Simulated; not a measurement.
## Electronic structure of H6N3P (SMILES NP(N)N) in real space

The calculation's input:

```
crystal:
  periodic: [false, false, false]
  atoms:
    - {symbol: N, position_ang: [0.459530, -1.321992, 1.986999]}
    - {symbol: "N", position_ang: [0.718606, -1.498343, -0.575743]}
    - {symbol: N, position_ang: [-0.968155, 0.277553, 0.687867]}
    - {symbol: P, position_ang: [0.644844, -0.273268, 0.603533]}
    - {symbol: H, position_ang: [0.159213, -0.789048, 2.801877]}
    - {symbol: H, position_ang: [1.337759, -1.782718, 2.219563]}
    - {symbol: H, position_ang: [1.523782, -1.520805, -1.188295]}
    - {symbol: H, position_ang: [0.323686, -2.414141, -0.374491]}
    - {symbol: H, position_ang: [-1.692321, -0.439844, 0.677620]}
    - {symbol: H, position_ang: [-1.186341, 1.027535, 0.039535]}
basis:
  gaussian: {orbitals: def2-TZVPD}
magnetization: {spin_polarized: false, initial_magnetization: 0}
hamiltonian: {xc: {name: PBE0}}
output: {forces: true, orbitals: {seedname: orbitals}}
```

Command:

```sh
dft run input.yaml --threads 1 --pin off --max-ram 2610MiB --events-out events.jsonl --progress --plain --runs-dir runs
```

Geometry: PBE0-D3(BJ)/def2-SVP.

All numbers below come from isolated molecule in a Gaussian basis; Kohn-Sham density functional theory, functional PBE0.

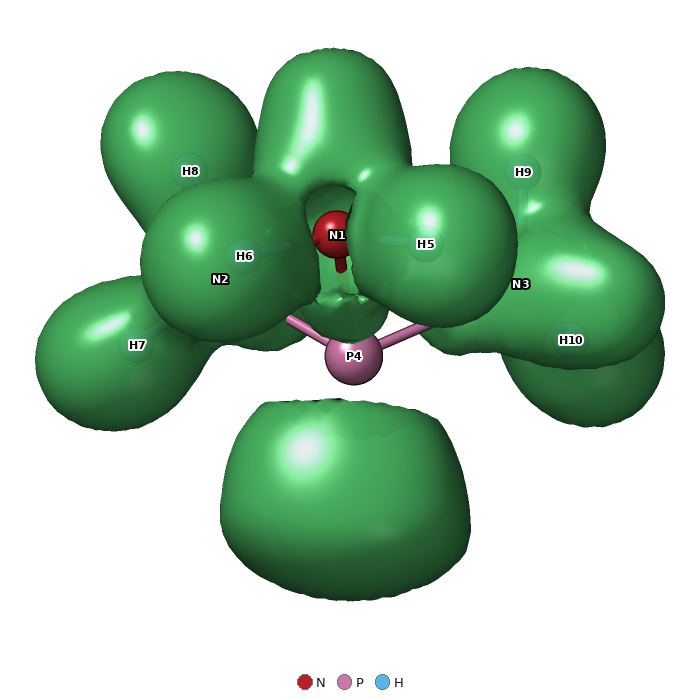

Figure 1. Isosurface of the electron localisation function at 0.75 (green), seen from one side. Only the valence region is drawn (cores and ρ < 0.01 e/Å³ removed).

> Describe the localisation domains.

At this value the surface marks out one lobe on P, pointing away from the bonds (lone pairs) and three joined regions spread over several atoms (H, N), in which their bonds and any lone pairs are merged. Along the contacts the grid gives the following. P–N (1.70 Å): the ELF peaks at about 0.90 between the atoms: a shared but strongly polarised pair. N–H (1.01 Å): the ELF climbs to about 1 towards the hydrogen, as it does in any bond to H; an ordinary covalent bond to hydrogen.

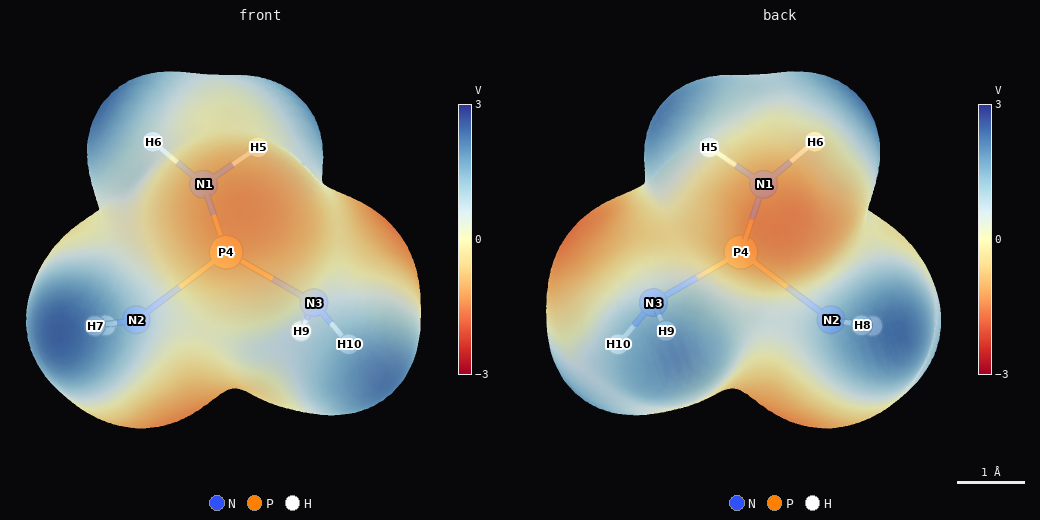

Figure 2. The electrostatic potential painted on the density surface at 0.004 e/bohr³, seen from the front and from behind; the colour scale runs from red (negative) to blue (positive).

> Where is the surface potential most negative and most positive?

The most negative region (about −1.6 V) lies over N1 and N3, the most positive (about +2.4 V) over H7 and H10.

> What dipole moment does the calculation give?

Its dipole moment is 1.13 D.

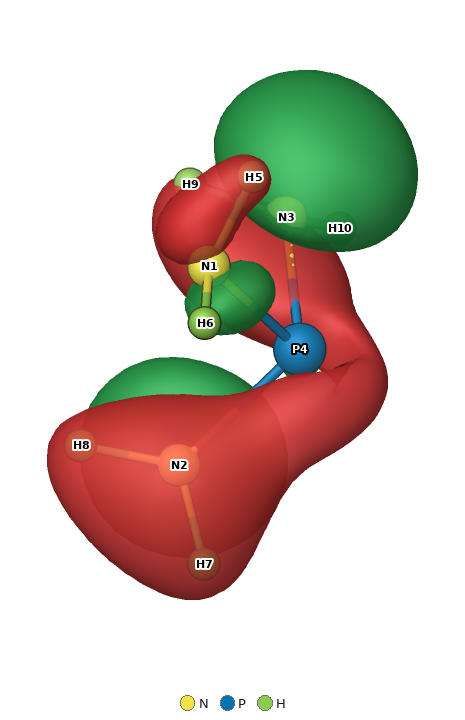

Figure 3. The HOMO−1 at ±0.1 Å⁻³ᐟ² (green and red are the two phases), seen at an oblique angle.

> Where does this orbital lie, and at what energy?

Its weight (Hirshfeld) is mainly on N2 (about 40 %), N3 (about 35 %) and P4 (about 10 %). Its energy is −7.30 eV.

Time and hardware: the run behind this (10 atoms in its input) needed 11 s (wall time) on one thread of AMD EPYC (Zen 3). The host was shared, and the program was a development build.
